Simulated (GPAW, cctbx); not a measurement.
# Bi₂Te₃: does the functional change the density? PBE, LDA, RPBE and r²SCAN

Bi₂Te₃, trigonal, space group R3̄m (No. 166); a = 4.439 Å and c = 31.791 Å. The same cell was run with PBE, LDA, RPBE and r²SCAN in GPAW, and the bars show how far three structure factors of the conventional cell lie from those by PBE. The geometry is the one relaxed with PBE. Core electrons are frozen as in free atoms, for r²SCAN as in those by PBE.

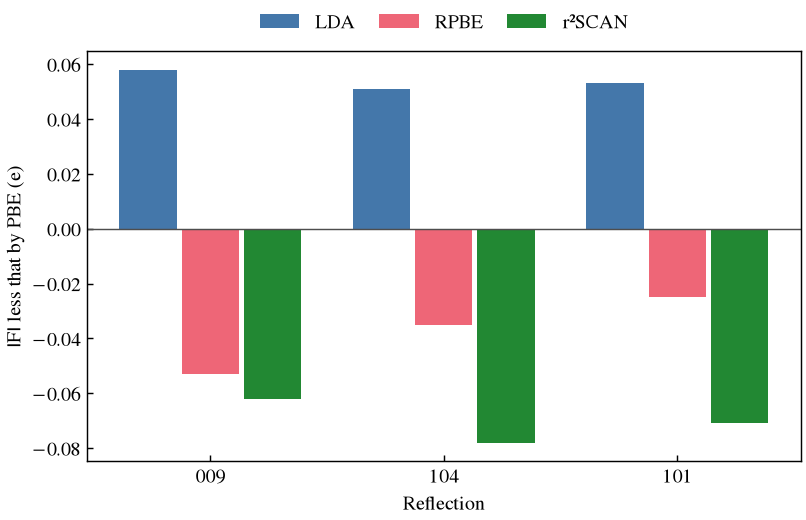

| functional | F(009) (e) | F(104) (e) | F(101) (e) |
| --- | --- | --- | --- |
| PBE | 9.859 | 70.007 | 164.415 |
| LDA | 9.917 | 70.058 | 164.468 |
| RPBE | 9.806 | 69.972 | 164.390 |
| r²SCAN | 9.797 | 69.929 | 164.344 |

The largest difference is −0.078 e, by r²SCAN on 104. For comparison, bonding itself changes |F| of 104 by −0.784 e with PBE, so the choice of functional is a small correction to it.

Unless a measurement is named, the values are calculated.

Run times and hardware (Bi2Te3), on shared hosts:

| program | run | level | atoms | k-mesh | cutoff | hardware | runs | wall time |
| --- | --- | --- | --- | --- | --- | --- | --- | --- |
| GPAW | SCF and density | PBE | 5 | 6×6×6 | 450 eV | 8 MPI ranks of Arm Neoverse N1 | 1 | 2.9 min |
| cctbx | structure factors | – | – | – | – | 1 thread of Arm Neoverse N1 | 4 | 0.54 to 0.63 s each |
| GPAW | SCF and density | LDA | 5 | 6×6×6 | 450 eV | 8 MPI ranks of Arm Neoverse N1 | 1 | 2.5 min |
| GPAW | SCF and density | RPBE | 5 | 6×6×6 | 450 eV | 8 MPI ranks of Arm Neoverse N1 | 1 | 3.1 min |
| GPAW | SCF and density | r2SCAN | 5 | 6×6×6 | 450 eV | 8 MPI ranks of Arm Neoverse N1 | 1 | 9.5 min |

Each time is that of one step. Some steps read the files of earlier runs, which need not all be listed here.
